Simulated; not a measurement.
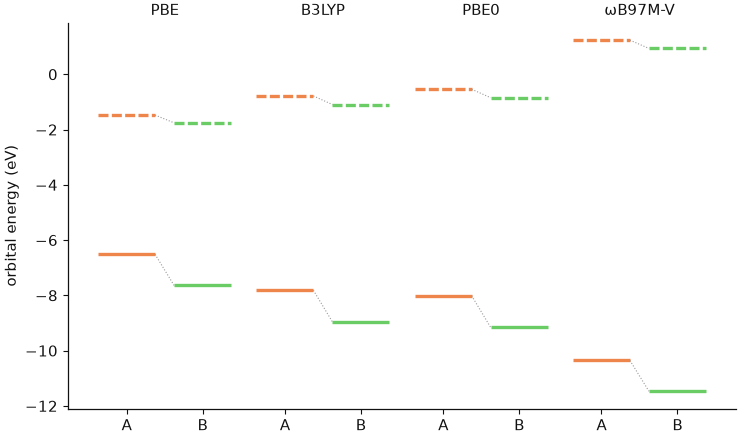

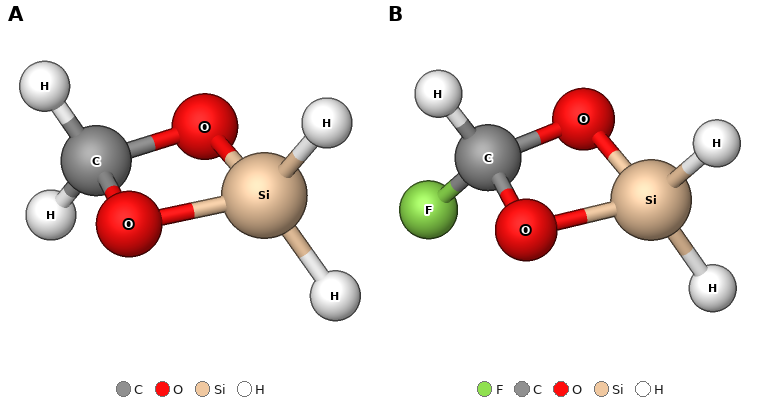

One change: A, CH₄O₂Si (SMILES C1O[SiH2]O1), becomes B, CH₃FO₂Si (SMILES FC1O[SiH2]O1). H on C is replaced by F. HOMO (solid) and LUMO (dashed) computed in def2-TZVPP at PBE0-D4/def2-TZVP geometries, both minima by their frequencies, gas phase. Empty levels above zero depend strongly on the basis.

Question: What does the change do to HOMO and LUMO?

Answer: PBE: the HOMO falls by 1.13 eV, the LUMO falls by 0.28 eV, and the separation goes from 5.04 to 5.89 eV. B3LYP: the HOMO falls by 1.14 eV, the LUMO falls by 0.31 eV, and the separation goes from 7.03 to 7.86 eV. PBE0: the HOMO falls by 1.14 eV, the LUMO falls by 0.31 eV, and the separation goes from 7.47 to 8.31 eV. ωB97M-V: the HOMO falls by 1.12 eV, the LUMO falls by 0.30 eV, and the separation goes from 11.59 to 12.41 eV.

Question: Do the functionals agree on the effect?

Answer: They agree on the direction for both levels; the HOMO shift lies between −1.14 and −1.12 eV and the LUMO shift between −0.31 and −0.28 eV, while the separations themselves differ by up to 6.6 eV between functionals.
